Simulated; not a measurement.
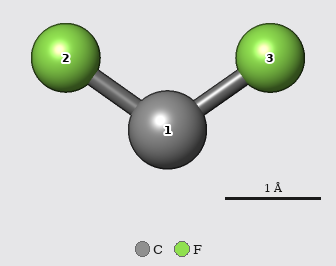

*The structure as given in the input (ball-and-stick view, seen on its broad side; atoms are numbered from 1 in the order of the input).*

# Run report: CF$_{2}$, geometry relaxation

The run: geometry relaxation of CF$_{2}$. Method and program: r2SCAN/def2-SVP, RKS.

Figures and captions count atoms from 1; the log counts them from 0 in places.

## Input
```yaml
crystal:
  periodic: [false, false, false]
  atoms:
    - {symbol: C, position_ang: [0.163600, -0.366100, 0.124600]}
    - {symbol: F, position_ang: [1.043800, -0.911700, 0.932500]}
    - {symbol: F, position_ang: [-0.492600, -1.313200, -0.520300]}
basis:
  gaussian: {orbitals: def2-SVP}
magnetization: {spin_polarized: false, initial_magnetization: 0}
hamiltonian: {xc: r2scan}
relax: {}
```

Launch command:
```bash
dft run run.yaml --threads 1 --pin off --max-ram 3480MiB --events-out events.jsonl --progress --plain --runs-dir runs
```

## Log
```
The last accepted step is kept in runs//last_step.txt (removed where the run ends without a failure and the disk answers)
Functional definition: r2SCAN
  name "r2SCAN"
  parameter k0 = 0.174
  parameter k1 = 0.065
  parameter a1 = 4.9479
  exchange = r2scan_x(k0 = k0, k1 = k1, a1 = a1)
  correlation = r2scan_c
454 factors; their error is unknown
mean field evaluation 1: about -6459.4325 eV, gradient 2.1e1 eV
mean field evaluation 2: about -6458.7183 eV, gradient 3.0e1 eV
mean field evaluation 4: about -6460.0452 eV, gradient 5.0e-1 eV
mean field evaluation 8: about -6460.0161 eV, gradient 8.4e-3 eV
mean field -6460.01608825 eV, -237.4012124871 hartree, gradient 2.6e-5 eV, S^2 0.000000; 0 other end points of the search recorded, 0 dependent functions left out
the calculation of the forces begins
reference -6460.01609160 eV, -237.4012126100 hartree; 12, 12 occupied and 30, 30 virtual orbitals, 454 factors
relax step   1: F+E_penalty+E_count = -6460.01608825 eV  Δ(F+E_penalty+E_count) = +0.000e0 eV  max|allowed force component| = 1.041e0 eV/Å  Δτ_max = 0.0000 Å  (25 SCF iters, accepted)
these checks for a lower state are left out or cut short: starts, cluster_reference, orbital_swaps, neighbouring_geometries, increment
454 factors; their error is unknown
mean field evaluation 16: about -6460.1191 eV, gradient 5.3e-2 eV
mean field -6460.08893087 eV, -237.4038894040 hartree, gradient 1.1e-5 eV, S^2 0.000000; 0 other end points of the search recorded, 0 dependent functions left out
the calculation of the forces begins
reference -6460.08893420 eV, -237.4038895262 hartree; 12, 12 occupied and 30, 30 virtual orbitals, 454 factors
relax step   2: F+E_penalty+E_count = -6460.08893087 eV  Δ(F+E_penalty+E_count) = -7.284e-2 eV  max|allowed force component| = 2.805e-1 eV/Å  Δτ_max = 0.0402 Å  (27 SCF iters, accepted)
these checks for a lower state are left out or cut short: starts, cluster_reference, orbital_swaps, neighbouring_geometries, increment
454 factors; their error is unknown
mean field -6460.09226194 eV, -237.4040118183 hartree, gradient 1.2e-5 eV, S^2 0.000000; 0 other end points of the search recorded, 0 dependent functions left out
the calculation of the forces begins
reference -6460.09226527 eV, -237.4040119407 hartree; 12, 12 occupied and 30, 30 virtual orbitals, 454 factors
relax step   3: F+E_penalty+E_count = -6460.09226194 eV  Δ(F+E_penalty+E_count) = -3.331e-3 eV  max|allowed force component| = 9.525e-2 eV/Å  Δτ_max = 0.0095 Å  (29 SCF iters, accepted)
these checks for a lower state are left out or cut short: starts, cluster_reference, orbital_swaps, neighbouring_geometries, increment
454 factors; their error is unknown
mean field evaluation 32: about -6460.1224 eV, gradient 1.0e-4 eV
mean field -6460.09237012 eV, -237.4040157940 hartree, gradient 1.2e-5 eV, S^2 0.000000; 0 other end points of the search recorded, 0 dependent functions left out
the calculation of the forces begins
reference -6460.09237345 eV, -237.4040159165 hartree; 12, 12 occupied and 30, 30 virtual orbitals, 454 factors
relax step   4: F+E_penalty+E_count = -6460.09237012 eV  Δ(F+E_penalty+E_count) = -1.082e-4 eV  max|allowed force component| = 9.517e-3 eV/Å  Δτ_max = 0.0013 Å  (30 SCF iters, accepted)
```

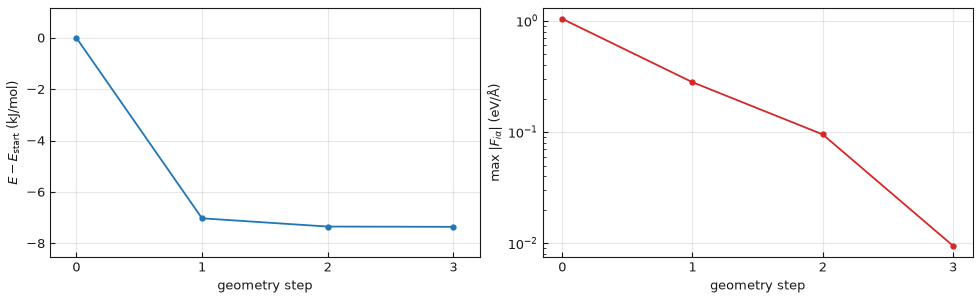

*Progress of the relaxation, step by step (the first geometry is step 0 here and step 1 in the log).*

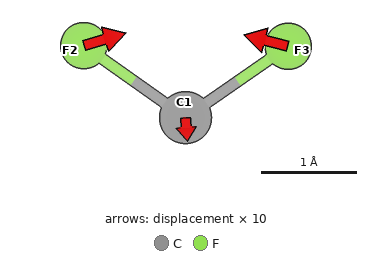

*The starting structure with the displacements as red arrows, magnified 10 times (ball-and-stick view, seen on its broad side). The two geometries are laid on each other by the best rigid fit.*

F3 moves most after the best rigid fit: 0.049 Å. Largest moves by element: F 0.049 Å, C 0.026 Å. Among the contacts that change: C1–F3 1.320 → 1.303 Å, C1–F2 1.313 → 1.302 Å. Among the angles that change: F2–C1–F3 109.6° → 104.4°. After 3 geometry steps the energy has fallen by 7.36 kJ/mol. Largest force component: 1 eV/Å at the start, 0.0095 eV/Å at the end. (Atoms are counted from 1 in the order of the input.)

```
454 factors; their error is unknown
mean field -6460.09237012 eV, -237.4040157940 hartree, gradient 1.2e-5 eV, S^2 0.000000; 1 other end points of the search recorded, 0 dependent functions left out
the calculation of the forces begins
reference -6460.09237345 eV, -237.4040159165 hartree; 12, 12 occupied and 30, 30 virtual orbitals, 454 factors
Total energy: -6460.09237345 eV, -237.4040159165 hartree
Atom 0 at     0.158095    -0.340924     0.120232 Å, force    -0.008110    -0.009517    -0.007901 eV/Å
Atom 1 at     1.013398    -0.933828     0.903306 Å, force     0.005588     0.000053     0.005239 eV/Å
Atom 2 at    -0.456693    -1.316247    -0.486738 Å, force     0.002522     0.009464     0.002662 eV/Å
Dipole moment:     0.025779    -0.165154     0.018968 e Å
```

## Trajectory as extended XYZ (Å, eV, eV/Å), 4 frames, from step=1 to step=4
```
3
Properties=species:S:1:pos:R:3:forces:R:3 step=1 energy=-6460.01609
C     0.1636   -0.3661    0.1246   -0.1959   0.5312  -0.1669
F     1.0438   -0.9117    0.9325   -0.8450  -0.5684  -0.8100
F    -0.4926   -1.3132   -0.5203    1.0409   0.0373   0.9769
3
Properties=species:S:1:pos:R:3:forces:R:3 step=2 energy=-6460.08893
C     0.1591   -0.3409    0.1212   -0.0392  -0.2421  -0.0443
F     1.0191   -0.9317    0.9088   -0.2413   0.0129  -0.2258
F    -0.4634   -1.3184   -0.4931    0.2805   0.2292   0.2701
3
Properties=species:S:1:pos:R:3:forces:R:3 step=3 energy=-6460.09226
C     0.1582   -0.3396    0.1204   -0.0175  -0.0953  -0.0194
F     1.0132   -0.9344    0.9031    0.0012   0.0285   0.0021
F    -0.4566   -1.3170   -0.4866    0.0163   0.0668   0.0174
3
Properties=species:S:1:pos:R:3:forces:R:3 step=4 energy=-6460.09237
C     0.1581   -0.3409    0.1202   -0.0081  -0.0095  -0.0079
F     1.0134   -0.9338    0.9033    0.0056   0.0001   0.0052
F    -0.4567   -1.3162   -0.4867    0.0025   0.0095   0.0027
```

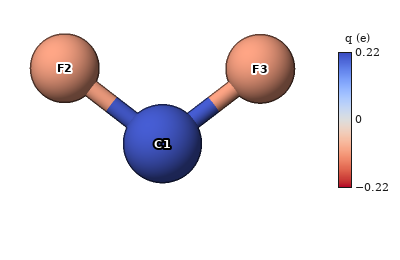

*Mulliken charges, as the colour of each atom (ball-and-stick view, seen on its broad side; atoms are numbered from 1 in the order of the input).*

By element: C +0.21 and F −0.10 e.

## Key numbers

- outcome: converged
- total energy: −237.404016 hartree
- basis functions: 42
- largest force: 0.015 eV/Å
- SCF solution under orbital rotations: stable
- dipole moment: 0.81 D
- hardware: 1 thread of Arm Neoverse V1, 24 GiB of memory available, shared host
- wall time: 5.4 s
- peak memory: 0.094 GiB
